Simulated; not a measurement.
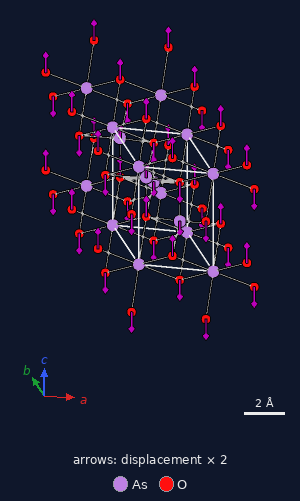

A relaxation of solid As₃O₂ (built on the A-type sesquioxide_164 type) (coarse preliminary run). The starting structure is drawn; purple arrows show the displacements (the part carried along by the change of the cell is left out), 2 times their true length.

The picture is a ball-and-stick view of the cell of the calculation, repeated 1 × 2 × 1 with one cell outlined, seen from a free direction.

Case: anti-A-type sesquioxide type (P-3m1, No. 164).

The calculation used DFT PBE, scalar-relativistic, plane waves, PAW.

The input:
```yaml
crystal:
  lattice:
    - [3.8312294471, 0.0, 0.0]
    - [-1.9156147236, 3.3179420289, 0.0]
    - [0.0, 0.0, 5.9607706881]
  atoms:
    - { symbol: As, position: [0.0, 0.0, 0.0] }
    - { symbol: As, position: [0.3333333333, 0.6666666667, 0.645] }
    - { symbol: As, position: [0.6666666667, 0.3333333333, 0.355] }
    - { symbol: O, position: [0.3333333333, 0.6666666667, 0.245] }
    - { symbol: O, position: [0.6666666667, 0.3333333333, 0.755] }
basis:
  ecutwfc: 420
kpoints:
  mp_grid: { grid: [6, 6, 4] }
hamiltonian:
  xc: pbe
scf:
  occupations: { method: gaussian, width: 0.1 }
  lower_state_search: "off"
output:
  forces: true
  stress: true
  eigenvalues: true
relax:
  adjacent_minimum: "off"
  f_tol: 0.04
  max_steps: 70
  cell: { stress_tol: 0.4 }
```

### Atoms of which element are displaced furthest, and by how much?

Oxygen: up to 0.68 Å, against 0.48 Å for arsenic.

### Describe the change and its energy.

After 26 accepted moves (31 points after the start) the energy has fallen by 4.678 eV per cell of the calculation. Largest force component: 1.3 eV/Å at the start, 0.0033 eV/Å at the end. The pressure goes from 4.69 to 0.05 GPa. The line search rejected the trial steps at points 11, 16, 29 of the run. The SCF was repeated twice at an unchanged geometry on a basis and grid sized afresh for the cell, which shifted the energy by 95.1 meV per cell of the calculation at most. The largest moves relative to the cell, 0.68 Å, are those of O4 and O5. O4 goes along +c. Largest moves by element: O 0.68 Å, As 0.48 Å. The volume changes by +4.3 %, with a = b 3.831 → 4.372 Å (+14.1 %), c 5.961 → 4.776 Å (−19.9 %). Near-neighbour distances that change, for instance: As2–O4 2.384 → 1.714 Å, As2–As3 2.807 → 3.448 Å, As1–O4 2.651 → 3.129 Å, As2–O5 2.307 → 2.603 Å. The space group stays P-3m1 (No. 164).

Timing: the PBE cell relaxation behind this (5 atoms in its input) needed 1.9 min (wall time) on one thread (processor not recorded). The program was a development build.
